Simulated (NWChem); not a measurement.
# SiH$_{4}$S: single-point calculation

SiH$_{4}$S, computed with B1LYP/6-311+G**, RKS (NWChem 7.3.0).

Some settings of this run were made unusual or wrong on purpose. The geometry comes from this level: PBE0-D4/def2-TZVP.

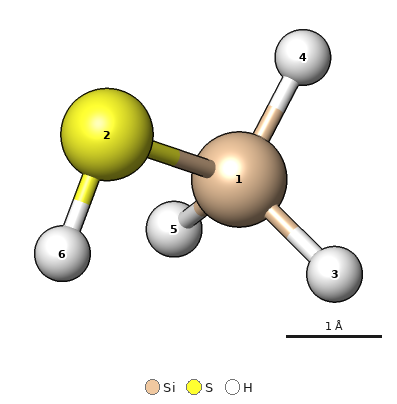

Figure 1. The structure as given in the input (ball-and-stick view, seen at a tilt; atoms are numbered from 1 in the order of the input).

Input file
```
start h4ssi
title "H4SSi"
memory total 2200 mb

geometry units angstrom noautosym nocenter noautoz
  load format xyz h4ssi.xyz
end

basis "ao basis" spherical bse
  * library 6-311+G**
end

dft
  xc becke88 0.75 lyp 1.0 hfexch 0.25
  mult 1
  grid fine
  iterations 75
  vectors input atomic swap 16 18
  mulliken
  noprint "final vectors analysis"
end

task dft energy
```

File h4ssi.xyz
```
6
H4SSi
Si    -0.169800    -0.263400    -0.436000
S      0.907300    -0.012600     1.392800
H     -1.629800    -0.074300    -0.241600
H      0.108600    -1.658300    -0.852500
H      0.299800     0.681200    -1.481100
H      0.526100     1.263300     1.572300
```

Run on 1 thread of AMD EPYC (Zen 3), 192 GiB of memory available, shared host.

Launched with:
```bash
nwchem h4ssi.nw > h4ssi.out
```

What the program printed
```
Northwest Computational Chemistry Package (NWChem) 7.3.0
             --------------------------------------------------------

           Job information
           ---------------

    nwchem branch   = 7.3.0
    use scalapack   = T
    input           = h4ssi.nw
    prefix          = h4ssi.
    data base       = ./h4ssi.db
    status          = startup
    nproc           =        1

           Memory information
           ------------------

    heap     =     72089594 doubles =      550.0 Mbytes
    stack    =     72089599 doubles =      550.0 Mbytes
    global   =    144179200 doubles =     1100.0 Mbytes (distinct from heap & stack)
    total    =    288358393 doubles =     2200.0 Mbytes
    verify   = yes
    hardfail = no

           Directory information
           ---------------------

  0 permanent = .
  0 scratch   = .

                                NWChem Input Module
                                -------------------

                                       H4SSi
                                       -----

 Scaling coordinates for geometry "geometry" by  1.889725989
 (inverse scale =  0.529177249)

                             Geometry "geometry" -> ""
                             -------------------------

 Output coordinates in angstroms (scale by  1.889725989 to convert to a.u.)

  No.       Tag          Charge          X              Y              Z
 ---- ---------------- ---------- -------------- -------------- --------------
    1 Si                  14.0000    -0.16980000    -0.26340000    -0.43600000
    2 S                   16.0000     0.90730000    -0.01260000     1.39280000
    3 H                    1.0000    -1.62980000    -0.07430000    -0.24160000
    4 H                    1.0000     0.10860000    -1.65830000    -0.85250000
    5 H                    1.0000     0.29980000     0.68120000    -1.48110000
    6 H                    1.0000     0.52610000     1.26330000     1.57230000

      Atomic Mass
      -----------

      Si                27.976930
      S                 31.972070
      H                  1.007825

 Effective nuclear repulsion energy (a.u.)      89.2386411235

            Nuclear Dipole moment (a.u.)
            ----------------------------
        X                 Y               Z
 ---------------- ---------------- ----------------
    21.6265911311    -6.9490893778    28.6820720821

            XYZ format geometry
            -------------------
     6
 geometry
 Si                   -0.16980000    -0.26340000    -0.43600000
 S                     0.90730000    -0.01260000     1.39280000
 H                    -1.62980000    -0.07430000    -0.24160000
 H                     0.10860000    -1.65830000    -0.85250000
 H                     0.29980000     0.68120000    -1.48110000
 H                     0.52610000     1.26330000     1.57230000

 ==============================================================================
                                internuclear distances
 ------------------------------------------------------------------------------
       center one      |      center two      | atomic units |  angstroms
 ------------------------------------------------------------------------------
    2 S                |   1 Si               |     4.03869  |     2.13718
    3 H                |   1 Si               |     2.80620  |     1.48497
    4 H                |   1 Si               |     2.80083  |     1.48214
    5 H                |   1 Si               |     2.80612  |     1.48493
    6 H                |   2 S                |     2.53917  |     1.34367
 ------------------------------------------------------------------------------
                         number of included internuclear distances:          5
 ==============================================================================

 ==============================================================================
                                 internuclear angles
 ------------------------------------------------------------------------------
        center 1       |       center 2       |       center 3       |  degrees
 ------------------------------------------------------------------------------
    2 S                |   1 Si               |   3 H                |   111.63
    2 S                |   1 Si               |   4 H                |   104.85
    2 S                |   1 Si               |   5 H                |   111.61
    3 H                |   1 Si               |   4 H                |   109.96
    3 H                |   1 Si               |   5 H                |   108.79
    4 H                |   1 Si               |   5 H                |   109.97
    1 Si               |   2 S                |   6 H                |    94.75
 ------------------------------------------------------------------------------
                            number of included internuclear angles:          7
 ==============================================================================

 Summary of "ao basis" -> "" (spherical)
 ------------------------------------------------------------------------------
       Tag                 Description            Shells   Functions and Types
 ---------------- ------------------------------  ------  ---------------------
 *                         6-311+G**                  on all atoms

                                 NWChem DFT Module
                                 -----------------

                                       H4SSi

                      Basis "ao basis" -> "ao basis" (spherical)
                      -----
  [basis functions not shown]

 Summary of "ao basis" -> "ao basis" (spherical)
 ------------------------------------------------------------------------------
       Tag                 Description            Shells   Functions and Types
 ---------------- ------------------------------  ------  ---------------------
 Si                        6-311+G**                14       30   7s6p1d
 S                         6-311+G**                14       30   7s6p1d
 H                         6-311+G**                 4        6   3s1p

 Summary of "ao basis" -> "ao basis" (spherical)
 ------------------------------------------------------------------------------
       Tag                 Description            Shells   Functions and Types
 ---------------- ------------------------------  ------  ---------------------
 Si                        6-311+G**                14       30   7s6p1d
 S                         6-311+G**                14       30   7s6p1d
 H                         6-311+G**                 4        6   3s1p

  Caching 1-el integrals

            General Information
            -------------------
          SCF calculation type: DFT
          Wavefunction type:  closed shell.
          No. of atoms     :     6
          No. of electrons :    34
           Alpha electrons :    17
            Beta electrons :    17
          Charge           :     0
          Spin multiplicity:     1
          Use of symmetry is: off; symmetry adaption is: off
          Maximum number of iterations:  75
          AO basis - number of functions:    84
                     number of shells:    44
          Convergence on energy requested:  1.00D-06
          Convergence on density requested:  1.00D-05
          Convergence on gradient requested:  5.00D-04

              XC Information
              --------------
                     Hartree-Fock (Exact) Exchange  0.250
                    Becke 1988 Exchange Functional  0.750
              Lee-Yang-Parr Correlation Functional  1.000

             Grid Information
             ----------------
          Grid used for XC integration:  fine
          Radial quadrature: Mura-Knowles
          Angular quadrature: Lebedev.
          Tag              B.-S. Rad. Rad. Pts. Rad. Cut. Ang. Pts.
          ---              ---------- --------- --------- ---------
          Si                  1.10      123          12.0       770
          S                   1.00      123          13.0       770
          H                   0.35       60          12.0       590
          Grid pruning is: on
          Number of quadrature shells:   486
          Spatial weights used:  Erf1

          Convergence Information
          -----------------------
          Convergence aids based upon iterative change in
          total energy or number of iterations.
          Levelshifting, if invoked, occurs when the
          HOMO/LUMO gap drops below (HL_TOL):  1.00D-02
          DIIS, if invoked, will attempt to extrapolate
          using up to (NFOCK): 10 stored Fock matrices.

                    Damping( 0%)  Levelshifting(0.5)       DIIS
                  --------------- ------------------- ---------------
          dE  on:    start            ASAP                start
          dE off:    2 iters         75 iters            75 iters

      Screening Tolerance Information
      -------------------------------
          Density screening/tol_rho:  1.00D-10
          AO Gaussian exp screening on grid/accAOfunc:  14
          CD Gaussian exp screening on grid/accCDfunc:  20
          XC Gaussian exp screening on grid/accXCfunc:  20
          Schwarz screening/accCoul:  1.00D-08

      Superposition of Atomic Density Guess
      -------------------------------------

 Sum of atomic energies:        -688.31624195

      Non-variational initial energy
      ------------------------------

 Total energy =    -688.859987
 1-e energy   =   -1129.271072
 2-e energy   =     351.172444
 HOMO         =      -0.315126
 LUMO         =       0.026087

 Swapping RHF orbitals    16   18
   Time after variat. SCF:      0.3

     ---------------------------------------------
      Total Density - Mulliken Population Analysis
     ---------------------------------------------

    Atom       Charge   Shell Charges
 -----------   ------   -------------------------------------------------------
    1 Si  14    16.80   0.79  1.18  0.97  1.02  0.80  0.55  1.94  3.95  0.46  1.30  0.54  0.90  2.27  0.12
    2 S   16    13.54   0.78  1.19  0.95  1.04  1.09  0.66  1.84  4.06  0.86  2.41  0.80 -2.59  0.43  0.03
    3 H    1     0.91   0.19  0.48  0.23  0.01
    4 H    1     0.88   0.18  0.45  0.23  0.01
    5 H    1     0.91   0.19  0.48  0.23  0.01
    6 H    1     0.97   0.17  0.41  0.36  0.03
   Time prior to 1st pass:      0.3

 Grid_pts file          = ./h4ssi.gridpts.0
 Record size in doubles =  12289        No. of grid_pts per rec  =   3070
 Max. records in memory =    135        Max. recs in file   = *********

           Memory utilization after 1st SCF pass:
           Heap Space remaining (MW):       36.87            36872330
          Stack Space remaining (MW):       72.09            72088980

   convergence    iter        energy       DeltaE   RMS-Dens  Diis-err    time
 ---------------- ----- ----------------- --------- --------- ---------  ------
 d= 0,ls=0.0,diis     1   -689.3965938490 -7.79D+02  4.09D-01  1.17D+00     1.3
 d= 0,ls=0.0,diis     2   -690.0157401560 -6.19D-01  9.67D-03  5.66D-01     2.2
 d= 0,ls=0.0,diis     3   -690.1020399211 -8.63D-02  2.10D-03  5.60D-02     3.1
 d= 0,ls=0.0,diis     4   -690.1073729088 -5.33D-03  6.70D-04  2.58D-03     4.0
 d= 0,ls=0.0,diis     5   -690.1076344488 -2.62D-04  2.56D-04  6.67D-04     5.0
  Resetting Diis
 d= 0,ls=0.0,diis     6   -690.1077126167 -7.82D-05  4.26D-05  7.58D-06     5.9
 d= 0,ls=0.0,diis     7   -690.1077136308 -1.01D-06  1.76D-05  8.38D-07     6.8
 d= 0,ls=0.0,diis     8   -690.1077136739 -4.31D-08  8.07D-06  5.05D-07     7.7

         Total DFT energy =     -690.107713673912
      One electron energy =    -1131.295488918398
           Coulomb energy =      400.051470157491
    Exchange-Corr. energy =      -48.102336036531
 Nuclear repulsion energy =       89.238641123526

 Numeric. integr. density =       34.000000148022

     Total iterative time =      7.4s

     ---------------------------------------------
      Total Density - Mulliken Population Analysis
     ---------------------------------------------

    Atom       Charge   Shell Charges
 -----------   ------   -------------------------------------------------------
    1 Si  14    13.56   0.79  1.18  0.95  1.04  0.84  0.45  1.98  3.89  0.67  1.39  0.11  0.07  0.05  0.15
    2 S   16    16.16   0.77  1.19  0.93  1.06  1.10  0.85  1.86  4.02  1.06  2.62  0.83 -0.08 -0.11  0.04
    3 H    1     1.12   0.25  0.58  0.27  0.01
    4 H    1     1.11   0.25  0.58  0.27  0.01
    5 H    1     1.12   0.25  0.58  0.27  0.01
    6 H    1     0.94   0.25  0.53  0.13  0.03

     -------------------------------------------
      Total Density - Lowdin Population Analysis
     -------------------------------------------

    Atom       Charge   Shell Charges
 -----------   ------   -------------------------------------------------------
    1 Si  14    13.57   0.90  1.08  0.94  1.01  0.54  0.35  2.17  3.52  0.84  1.25  0.53  0.09  0.14  0.20
    2 S   16    16.11   0.90  1.09  0.95  1.03  0.87  0.66  2.10  3.62  1.28  2.37  0.90  0.11  0.20  0.04
    3 H    1     1.10   0.26  0.52  0.29  0.03
    4 H    1     1.09   0.26  0.52  0.29  0.03
    5 H    1     1.10   0.26  0.52  0.29  0.03
    6 H    1     1.02   0.26  0.47  0.20  0.09

 center of mass
 --------------
 x =   0.69578202 y =  -0.22324575 z =   0.92512877

 moments of inertia (a.u.)
 ------------------
         226.429086022530         -16.015888623534        -112.956642652311
         -16.015888623534         282.153631687466         -31.353906405612
        -112.956642652311         -31.353906405612          97.908088984861

     Multipole analysis of the density
     ---------------------------------

     L   x y z        total         alpha         beta         nuclear
     -   - - -        -----         -----         ----         -------
     0   0 0 0     -0.000000    -17.000000    -17.000000     34.000000

     1   1 0 0     -0.313050    -10.969821    -10.969821     21.626591
     1   0 1 0      0.313483      3.631286      3.631286     -6.949089
     1   0 0 1     -0.297479    -14.489776    -14.489776     28.682072

     2   2 0 0    -23.505072    -41.409233    -41.409233     59.313394
     2   1 1 0      0.055038     -2.209916     -2.209916      4.474870
     2   1 0 1     -0.500911    -39.424656    -39.424656     78.348400
     2   0 2 0    -20.534733    -20.604336    -20.604336     20.673940
     2   0 1 1      1.667503     -5.837029     -5.837029     13.341561
     2   0 0 2    -22.919068    -81.364055    -81.364055    139.809042

 Task  times  cpu:        7.7s     wall:        7.7s
 Total times  cpu:        7.7s     wall:        7.7s
```

Outcome

```json
{"quantity": "outcome", "value": "converged"}
{"quantity": "total energy", "value": "−690.107714 hartree"}
{"quantity": "basis functions", "value": "84"}
{"quantity": "dipole moment", "value": "1.36 D"}
{"quantity": "wall time", "value": "8.4 s"}
{"quantity": "peak memory", "value": "0.11 GiB"}
```

Some settings of this run were drawn to be unusual or wrong (swap set to [16, 18]). It converged; results that depend on the unusual settings are not reference values.
